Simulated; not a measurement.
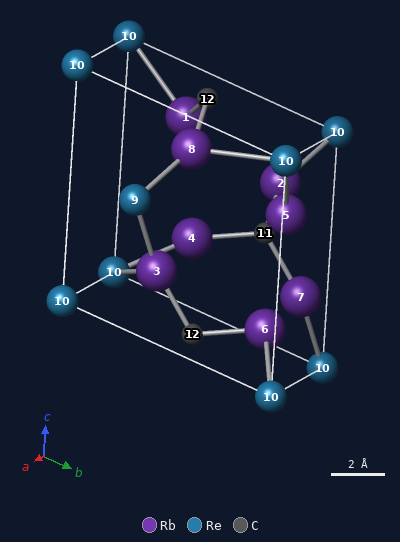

Figure 1. The structure as given in the input (ball-and-stick view of the cell of the calculation, seen slightly off an axis; atoms are numbered from 1 in the order of the input). An atom can appear more than once, as a periodic image.

# Rb4ReC: geometry relaxation (part 1 of 2)

Rb4ReC (I4₁/amd, 12 atoms in the cell), computed with DFT PBE, scalar-relativistic, plane waves, PAW.

The structure was made by swapping elements on the sites of another compound; it need not be a known phase. The run did not end well. It belongs to a series of runs on one base structure; here: zircon type (I4_1/amd, No. 141). Figures and captions count atoms from 1; the log counts them from 0 in places.

Output:
```
Engine: dft, aarch64-unknown-linux-gnu
Pseudopotentials: kind: paw
Pseudopotential: Rb, paw, valence charge 9, recommended cutoff 420 eV (normal), Rb.paw
Pseudopotential: Re, paw, valence charge 15, recommended cutoff 420 eV (normal), Re.paw
Pseudopotential: C, paw, valence charge 4, recommended cutoff 420 eV (normal), C.paw
Functional definition: PBE
  parameter kappa = 0.804
  parameter beta = 0.06672455060314922
  exchange = pbe_x(kappa = kappa, mu = beta*pi^2/3)
  correlation = pbe_c(beta = beta)
Crystal: 12 atoms, lattice volume = 587.900 Å³
Basis set: ecut = 420 eV, 11469 PW (Γ), exchange–correlation on 128×128×128 points (8 copies of the dense FFT grid, shifted against one another)
Bands: 67, of which v1, the nominal top of the filled ones, is band 55 counted from 1 (54 counted from 0)
Symmetry: 16 space group operations
Space group: I41/amd (ITA 141), of the structure as read, at distance tolerance 8.4e-5 Å
k-points: 30 of 216
Non-local potential: Rb, projectors of the file, l = 0: 3, l = 1: 2, l = 2: 2
Non-local potential: Re, projectors of the file, l = 0: 3, l = 1: 2, l = 2: 2, l = 3: 1
Non-local potential: C, projectors of the file, l = 0: 2, l = 1: 2, l = 2: 1
PAW form: soft (Blöchl's): semilocal exchange-correlation on the pseudo side does not see the compensation charge
PAW one-centre angular grid: Rb, 110 points (default); XC on 64 Gauss nodes
PAW one-centre angular grid: Re, 590 points (default); XC on 64 Gauss nodes
PAW one-centre angular grid: C, 110 points (default); XC on 64 Gauss nodes
Initial density: superposition of atomic densities (neutral atoms: chi_scale 0, normalization atom), corrected by the library's trained network
Initial wavefunctions: pseudopotential atomic-orbital guess
Functional: x = pbe(κ = 0.804, μ = 0.2195149727645171), c = pbe(β = 0.06672455060314922)
SCF iter   1: F=—  HF=-48351.370855 eV  |F-HF|=—  |Δ(HF+E_count)|=         —  Δρ=1.26e-2  dr2=6.13e-1  ethr=1.77e-3  ⟨swp⟩=6.3  Hψ=7630  notcnv=0
preconditioner: auto → LDOS  [metal: Δε(μ)=0.006 eV  Ē_g=8.627 eV  σ=0.100 eV  W_gap=0.03  n_scr=78 (ndim 8)  ℏωp=13.5 eV  f_vac=0.179  D(μ)=49.77/eV (n_scr^D=594)  β→1.0]
SCF iter   2: F=—  HF=-48351.361613 eV  |F-HF|=—  |Δ(HF+E_count)|=   9.24e-3  Δρ=6.76e-3  dr2=6.86e-1  ethr=5.57e-4  ⟨swp⟩=2.0  Hψ=2527  notcnv=0  defer=60
SCF iter   3: F=—  HF=-48351.352238 eV  |F-HF|=—  |Δ(HF+E_count)|=   9.37e-3  Δρ=3.64e-3  dr2=7.85e-2  ethr=5.57e-4  ⟨swp⟩=1.0  Hψ=1943  notcnv=0  defer=60
SCF iter   4: F=—  HF=-48351.372080 eV  |F-HF|=—  |Δ(HF+E_count)|=   1.98e-2  Δρ=6.26e-3  dr2=2.33e-1  ethr=7.14e-5  ⟨swp⟩=2.1  Hψ=3621  notcnv=0  defer=60  recentre
SCF iter   5: F=—  HF=-48351.345945 eV  |F-HF|=—  |Δ(HF+E_count)|=   2.61e-2  Δρ=8.79e-4  dr2=1.10e-2  ethr=7.14e-5  ⟨swp⟩=2.0  Hψ=2080  notcnv=0  defer=60
SCF iter   6: F=—  HF=-48351.345775 eV  |F-HF|=—  |Δ(HF+E_count)|=   1.70e-4  Δρ=4.16e-4  dr2=1.75e-3  ethr=1.00e-5  ⟨swp⟩=2.0  Hψ=2407  notcnv=0  defer=58
SCF iter   7: F=—  HF=-48351.345956 eV  |F-HF|=—  |Δ(HF+E_count)|=   1.81e-4  Δρ=1.42e-4  dr2=1.53e-4  ethr=1.59e-6  ⟨swp⟩=2.0  Hψ=2295  notcnv=0  defer=58
SCF iter   8: F=—  HF=-48351.346046 eV  |F-HF|=—  |Δ(HF+E_count)|=   8.95e-5  Δρ=5.58e-5  dr2=5.34e-5  ethr=1.39e-7  ⟨swp⟩=2.0  Hψ=2371  notcnv=0  defer=58
SCF iter   9: F=—  HF=-48351.346132 eV  |F-HF|=—  |Δ(HF+E_count)|=   8.64e-5  Δρ=2.59e-5  dr2=8.33e-6  ethr=4.85e-8  ⟨swp⟩=2.3  Hψ=2303  notcnv=0  defer=49
SCF iter  10: F=—  HF=-48351.346132 eV  |F-HF|=—  |Δ(HF+E_count)|=   3.42e-7  Δρ=7.68e-6  dr2=5.24e-7  ethr=7.58e-9  ⟨swp⟩=2.5  Hψ=3185  notcnv=0  defer=49
SCF iter  11: F=—  HF=-48351.346132 eV  |F-HF|=—  |Δ(HF+E_count)|=   5.05e-8  Δρ=4.41e-6  dr2=2.56e-7  ethr=4.77e-10  ⟨swp⟩=3.0  Hψ=3592  notcnv=0  defer=49
SCF iter  12: F=—  HF=-48351.346133 eV  |F-HF|=—  |Δ(HF+E_count)|=   9.06e-9  Δρ=2.55e-6  dr2=1.39e-7  ethr=2.33e-10  ⟨swp⟩=1.0  Hψ=1943  notcnv=0  defer=49
SCF iter  13: F=-48351.346132 eV  HF=-48351.346133 eV  |F-HF|=1.36e-8  |Δ(HF+E_count)|=   1.85e-9  Δρ=1.98e-6  dr2=2.02e-8  ethr=9.09e-11  ⟨swp⟩=10.1  Hψ=6813  notcnv=0
SCF 1 converged in 13 iterations: F = -48351.346132 eV  dr2 = 2.02e-8
  greatest PAW one-centre occupation: 0.999 electrons in one spin orbital (limit 2), on the Re atom at site 9 (counted from 0), in its partial waves of l = 0
relax step   1: F+E_penalty+E_count = -48351.34613249 eV  Δ(F+E_penalty+E_count) = +0.000e0 eV  max|allowed force component| = 1.097e-2 eV/Å  Δτ_max = 0.0000 Å  P = +0.059 GPa  Ω = 587.900 Å³  (13 SCF iters, dr2 threshold 1.00e-7 eV, accepted)
Crystal: 12 atoms, lattice volume = 589.958 Å³
Basis set: ecut = 420 eV, 11517 PW (Γ), exchange–correlation on 128×128×128 points (8 copies of the dense FFT grid, shifted against one another)
Initial density: handed on by an earlier stage of this run
Initial wavefunctions: those handed on with the density
iter 1 solved again at ethr=2.67e-5 eV; its pass at ethr=3.10e-3 eV (dr2=2.94e-2 eV) is discarded
SCF iter   1: F=—  HF=-48351.347630 eV  |F-HF|=—  |Δ(HF+E_count)|=         —  Δρ=9.78e-4  dr2=2.68e-2  ethr=2.67e-5  ⟨swp⟩=2.0  Hψ=7664  notcnv=0
preconditioner: auto → LDOS  [metal: Δε(μ)=0.009 eV  Ē_g=8.658 eV  σ=0.100 eV  W_gap=0.05  n_scr=78 (ndim 8)  ℏωp=13.5 eV  f_vac=0.200  D(μ)=49.70/eV (n_scr^D=594)  β→1.0]
SCF iter   2: F=—  HF=-48351.347418 eV  |F-HF|=—  |Δ(HF+E_count)|=   2.13e-4  Δρ=5.64e-4  dr2=3.52e-3  ethr=2.43e-5  ⟨swp⟩=1.0  Hψ=2010  notcnv=0
SCF iter   3: F=—  HF=-48351.347288 eV  |F-HF|=—  |Δ(HF+E_count)|=   1.30e-4  Δρ=1.86e-4  dr2=2.18e-4  ethr=3.20e-6  ⟨swp⟩=1.1  Hψ=2012  notcnv=0
SCF iter   4: F=—  HF=-48351.347292 eV  |F-HF|=—  |Δ(HF+E_count)|=   4.90e-6  Δρ=9.76e-5  dr2=6.12e-5  ethr=1.98e-7  ⟨swp⟩=2.9  Hψ=3773  notcnv=0
SCF iter   5: F=—  HF=-48351.347300 eV  |F-HF|=—  |Δ(HF+E_count)|=   7.34e-6  Δρ=2.39e-5  dr2=8.55e-6  ethr=5.56e-8  ⟨swp⟩=1.1  Hψ=2114  notcnv=0
SCF iter   6: F=—  HF=-48351.347371 eV  |F-HF|=—  |Δ(HF+E_count)|=   7.13e-5  Δρ=1.88e-5  dr2=6.58e-6  ethr=7.77e-9  ⟨swp⟩=2.4  Hψ=2964  notcnv=0
SCF iter   7: F=—  HF=-48351.347371 eV  |F-HF|=—  |Δ(HF+E_count)|=   5.94e-8  Δρ=1.15e-5  dr2=2.65e-6  ethr=5.98e-9  ⟨swp⟩=1.0  Hψ=2010  notcnv=0
SCF iter   8: F=—  HF=-48351.347371 eV  |F-HF|=—  |Δ(HF+E_count)|=   4.26e-8  Δρ=4.52e-6  dr2=2.85e-7  ethr=2.41e-9  ⟨swp⟩=1.0  Hψ=2010  notcnv=0
SCF iter   9: F=—  HF=-48351.347371 eV  |F-HF|=—  |Δ(HF+E_count)|=   3.40e-8  Δρ=1.67e-6  dr2=5.54e-8  ethr=2.59e-10  ⟨swp⟩=2.0  Hψ=2424  notcnv=0
SCF iter  10: F=-48351.347371 eV  HF=-48351.347371 eV  |F-HF|=8.04e-9  |Δ(HF+E_count)|=   1.36e-9  Δρ=6.90e-7  dr2=9.73e-9  ethr=2.09e-11  ⟨swp⟩=4.0  Hψ=6622  notcnv=0
SCF 2 converged in 10 iterations: F = -48351.347371 eV  dr2 = 9.73e-9
relax step   2: F+E_penalty+E_count = -48351.34737101 eV  Δ(F+E_penalty+E_count) = -1.239e-3 eV  max|allowed force component| = 6.617e-3 eV/Å  Δτ_max = 0.0016 Å  P = +0.037 GPa  Ω = 589.958 Å³  energy of the carried Pulay correction = -2.852e-4 eV  (10 SCF iters, dr2 threshold 2.30e-8 eV, accepted)
[... from here on the SCF iterations and repeated set-up lines of each step are left out, up to the last step ...]
SCF 3 converged in 11 iterations: F = -48351.348972 eV  dr2 = 4.10e-9
relax step   3: F+E_penalty+E_count = -48351.34897183 eV  Δ(F+E_penalty+E_count) = -1.601e-3 eV  max|allowed force component| = 3.386e-3 eV/Å  Δτ_max = 0.0059 Å  P = -0.023 GPa  Ω = 595.224 Å³  energy of the carried Pulay correction = -1.010e-3 eV  (11 SCF iters, dr2 threshold 1.14e-8 eV, accepted)
SCF 4 converged in 12 iterations: F = -48351.349531 eV  dr2 = 5.62e-11
relax step   4: F+E_penalty+E_count = -48351.34953058 eV  Δ(F+E_penalty+E_count) = -5.588e-4 eV  max|allowed force component| = 4.545e-3 eV/Å  Δτ_max = 0.0108 Å  P = -0.026 GPa  Ω = 595.753 Å³  energy of the carried Pulay correction = -1.083e-3 eV  (12 SCF iters, accepted)
SCF 5 converged in 14 iterations: F = -48351.351309 eV  dr2 = 9.43e-12
relax step   5: F+E_penalty+E_count = -48351.35130859 eV  Δ(F+E_penalty+E_count) = -1.778e-3 eV  max|allowed force component| = 4.019e-3 eV/Å  Δτ_max = 0.0246 Å  P = -0.032 GPa  Ω = 595.032 Å³  energy of the carried Pulay correction = -9.838e-4 eV  (14 SCF iters, accepted)
SCF 6 converged in 13 iterations: F = -48351.362267 eV  dr2 = 5.33e-11
relax step   6: F+E_penalty+E_count = -48351.36226720 eV  Δ(F+E_penalty+E_count) = -1.096e-2 eV  max|allowed force component| = 1.815e-2 eV/Å  Δτ_max = 0.0879 Å  P = -0.065 GPa  Ω = 590.086 Å³  energy of the carried Pulay correction = -3.028e-4 eV  (13 SCF iters, accepted)
SCF 7 converged in 9 iterations: F = -48351.367261 eV  dr2 = 3.09e-8
relax step   7: F+E_penalty+E_count = -48351.36726055 eV  Δ(F+E_penalty+E_count) = -4.993e-3 eV  max|allowed force component| = 1.093e-2 eV/Å  Δτ_max = 0.0190 Å  P = -0.055 GPa  Ω = 588.066 Å³  energy of the carried Pulay correction = -2.309e-5 eV  (9 SCF iters, dr2 threshold 3.87e-8 eV, accepted)
SCF 8 converged in 9 iterations: F = -48351.371577 eV  dr2 = 1.78e-8
relax step   8: F+E_penalty+E_count = -48351.37157714 eV  Δ(F+E_penalty+E_count) = -4.317e-3 eV  max|allowed force component| = 8.376e-3 eV/Å  Δτ_max = 0.0139 Å  P = -0.052 GPa  Ω = 586.646 Å³  energy of the carried Pulay correction = +1.743e-4 eV  (9 SCF iters, dr2 threshold 4.89e-8 eV, accepted)
SCF 9 converged in 10 iterations: F = -48351.431872 eV  dr2 = 1.03e-8
relax step   9: F+E_penalty+E_count = -48351.43187221 eV  Δ(F+E_penalty+E_count) = -6.030e-2 eV  max|allowed force component| = 2.019e-2 eV/Å  Δτ_max = 0.0886 Å  P = -0.070 GPa  Ω = 574.852 Å³  energy of the carried Pulay correction = +1.831e-3 eV  (10 SCF iters, dr2 threshold 6.12e-8 eV, accepted)
SCF 10 converged in 10 iterations: F = -48351.558125 eV  dr2 = 9.11e-8
relax step  10: F+E_penalty+E_count = -48351.55812482 eV  Δ(F+E_penalty+E_count) = -1.263e-1 eV  max|allowed force component| = 6.341e-2 eV/Å  Δτ_max = 0.0972 Å  P = -0.197 GPa  Ω = 561.504 Å³  energy of the carried Pulay correction = +3.748e-3 eV  (10 SCF iters, dr2 threshold 2.47e-7 eV, accepted)
SCF 11 converged in 9 iterations: F = -48351.763974 eV  dr2 = 5.38e-7
relax step  11: F+E_penalty+E_count = -48351.76397392 eV  Δ(F+E_penalty+E_count) = -2.058e-1 eV  max|allowed force component| = 6.359e-2 eV/Å  Δτ_max = 0.0844 Å  P = -0.159 GPa  Ω = 540.153 Å³  energy of the carried Pulay correction = +6.908e-3 eV  (9 SCF iters, dr2 threshold 1.01e-6 eV, accepted)
SCF 12 converged in 9 iterations: F = -48352.067500 eV  dr2 = 4.24e-7
relax step  12: F+E_penalty+E_count = -48352.06749988 eV  Δ(F+E_penalty+E_count) = -3.035e-1 eV  max|allowed force component| = 1.523e-1 eV/Å  Δτ_max = 0.0800 Å  P = -0.352 GPa  Ω = 520.550 Å³  energy of the carried Pulay correction = +9.916e-3 eV  (9 SCF iters, dr2 threshold 1.20e-6 eV, accepted)
SCF 13 converged in 9 iterations: F = -48352.481693 eV  dr2 = 8.26e-7
relax step  13: F+E_penalty+E_count = -48352.48169255 eV  Δ(F+E_penalty+E_count) = -4.142e-1 eV  max|allowed force component| = 1.126e-1 eV/Å  Δτ_max = 0.0756 Å  P = -0.271 GPa  Ω = 493.636 Å³  energy of the carried Pulay correction = +1.423e-2 eV  (9 SCF iters, dr2 threshold 1.20e-6 eV, accepted)
SCF 14 converged in 8 iterations: F = -48352.941493 eV  dr2 = 7.70e-7
relax step  14: F+E_penalty+E_count = -48352.94149346 eV  Δ(F+E_penalty+E_count) = -4.598e-1 eV  max|allowed force component| = 1.065e-1 eV/Å  Δτ_max = 0.0504 Å  P = -0.193 GPa  Ω = 468.389 Å³  energy of the carried Pulay correction = +1.847e-2 eV  (8 SCF iters, dr2 threshold 1.20e-6 eV, accepted)
SCF 15 converged in 8 iterations: F = -48353.319786 eV  dr2 = 4.57e-7
relax step  15: F+E_penalty+E_count = -48353.31978582 eV  Δ(F+E_penalty+E_count) = -3.783e-1 eV  max|allowed force component| = 2.266e-1 eV/Å  Δτ_max = 0.0567 Å  P = +0.740 GPa  Ω = 439.518 Å³  energy of the carried Pulay correction = +2.358e-2 eV  (8 SCF iters, dr2 threshold 1.20e-6 eV, accepted)
SCF 16 converged in 9 iterations: F = -48354.288318 eV  dr2 = 1.78e-7
relax step  16: F+E_penalty+E_count = -48354.28831815 eV  Δ(F+E_penalty+E_count) = -9.685e-1 eV  max|allowed force component| = 3.043e-1 eV/Å  Δτ_max = 0.1847 Å  P = +2.068 GPa  Ω = 426.954 Å³  energy of the carried Pulay correction = +2.589e-2 eV  (9 SCF iters, dr2 threshold 1.20e-6 eV, accepted)
SCF 17 converged in 8 iterations: F = -48356.237112 eV  dr2 = 1.11e-6
relax step  17: F+E_penalty+E_count = -48356.23711203 eV  Δ(F+E_penalty+E_count) = -1.949e0 eV  max|allowed force component| = 1.471e-1 eV/Å  Δτ_max = 0.1756 Å  P = +3.752 GPa  Ω = 419.295 Å³  energy of the carried Pulay correction = +2.733e-2 eV  (8 SCF iters, dr2 threshold 1.20e-6 eV, accepted)
SCF 18 converged in 8 iterations: F = -48357.416378 eV  dr2 = 8.63e-7
relax step  18: F+E_penalty+E_count = -48357.41637760 eV  Δ(F+E_penalty+E_count) = -1.179e0 eV  max|allowed force component| = 1.312e0 eV/Å  Δτ_max = 0.0218 Å  P = +6.217 GPa  Ω = 408.884 Å³  energy of the carried Pulay correction = +2.932e-2 eV  (8 SCF iters, dr2 threshold 1.20e-6 eV, accepted)
Crystal: 12 atoms, lattice volume = 447.065 Å³
Basis set: ecut = 420 eV, 8759 PW (Γ), exchange–correlation on 128×128×128 points (8 copies of the dense FFT grid, shifted against one another)
SCF iter   1: F=—  HF=-48359.288996 eV  |F-HF|=—  |Δ(HF+E_count)|=         —  Δρ=2.24e-2  dr2=7.30e0  ethr=3.10e-3  ⟨swp⟩=8.2  Hψ=8082  notcnv=0
preconditioner: auto → LDOS  [metal: Δε(μ)=0.034 eV  Ē_g=10.161 eV  σ=0.100 eV  W_gap=0.19  n_scr=84 (ndim 8)  ℏωp=15.5 eV  f_vac=0.230  D(μ)=6.02/eV (n_scr^D=28)  β→1.0]
SCF iter   2: F=—  HF=-48359.761629 eV  |F-HF|=—  |Δ(HF+E_count)|=   4.73e-1  Δρ=3.73e-2  dr2=1.46e1  ethr=3.10e-3  ⟨swp⟩=3.8  Hψ=4483  notcnv=0  defer=135
SCF iter   3: F=—  HF=-48358.849316 eV  |F-HF|=—  |Δ(HF+E_count)|=   9.12e-1  Δρ=1.43e-2  dr2=1.92e0  ethr=3.10e-3  ⟨swp⟩=1.9  Hψ=2185  notcnv=0  defer=135
SCF iter   4: F=—  HF=-48358.695488 eV  |F-HF|=—  |Δ(HF+E_count)|=   1.54e-1  Δρ=1.85e-3  dr2=4.12e-2  ethr=1.75e-3  ⟨swp⟩=1.8  Hψ=2347  notcnv=0  defer=129
SCF iter   5: F=—  HF=-48358.695865 eV  |F-HF|=—  |Δ(HF+E_count)|=   3.77e-4  Δρ=7.47e-4  dr2=1.29e-2  ethr=3.75e-5  ⟨swp⟩=2.0  Hψ=2396  notcnv=0  defer=130
SCF iter   6: F=—  HF=-48358.695065 eV  |F-HF|=—  |Δ(HF+E_count)|=   8.00e-4  Δρ=3.20e-4  dr2=1.32e-3  ethr=1.18e-5  ⟨swp⟩=1.2  Hψ=1897  notcnv=0  defer=130
SCF iter   7: F=—  HF=-48358.694942 eV  |F-HF|=—  |Δ(HF+E_count)|=   1.24e-4  Δρ=1.20e-4  dr2=1.02e-4  ethr=1.20e-6  ⟨swp⟩=2.0  Hψ=2326  notcnv=0  defer=130
SCF iter   8: F=—  HF=-48358.694693 eV  |F-HF|=—  |Δ(HF+E_count)|=   2.48e-4  Δρ=3.84e-5  dr2=1.24e-5  ethr=9.31e-8  ⟨swp⟩=2.1  Hψ=3034  notcnv=0  defer=130
SCF iter   9: F=-48358.694693 eV  HF=-48358.694693 eV  |F-HF|=5.73e-8  |Δ(HF+E_count)|=   1.30e-7  Δρ=7.06e-6  dr2=4.17e-7  ethr=1.09e-9  ⟨swp⟩=11.5  Hψ=10003  notcnv=0
SCF 19 converged in 9 iterations: F = -48358.694693 eV  dr2 = 4.17e-7
  greatest PAW one-centre occupation: 1.001 electrons in one spin orbital (limit 2), on the Re atom at site 9 (counted from 0), in its partial waves of l = 1
relax step  19: F+E_penalty+E_count = -48358.69469313 eV  Δ(F+E_penalty+E_count) = -1.278e0 eV  max|allowed force component| = 1.071e0 eV/Å  Δτ_max = 0.1569 Å  P = +2.962 GPa  Ω = 447.065 Å³  energy of the carried Pulay correction = +2.222e-2 eV  (9 SCF iters, dr2 threshold 1.20e-6 eV, accepted)
```

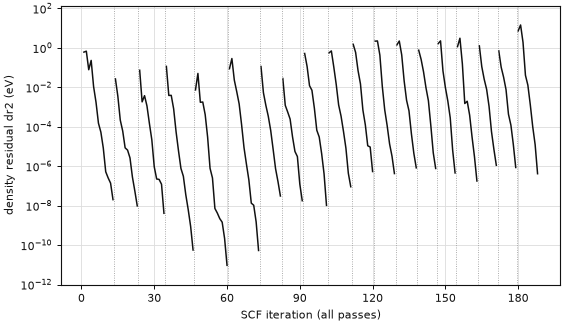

Figure 2. Convergence of the self-consistent field: density residual dr2 against the SCF iteration. The dotted lines part the SCF passes of the relaxation: geometry steps, rejected trials and re-solves on a re-selected basis. The 19 passes take 8 to 14 iterations each, 188 in all.

The PBE cell relaxation behind this (12 atoms in its input) was stopped at its time limit after 37 min of wall time on one thread of Arm Neoverse V1, with a peak memory of 1.2 GiB. Command: `dft run input.yaml --threads 1 --pin off --max-ram 2560MiB --backend cpu --events-out ev --progress --plain --runs-dir out`. The host was shared with other jobs. The program was a development build.
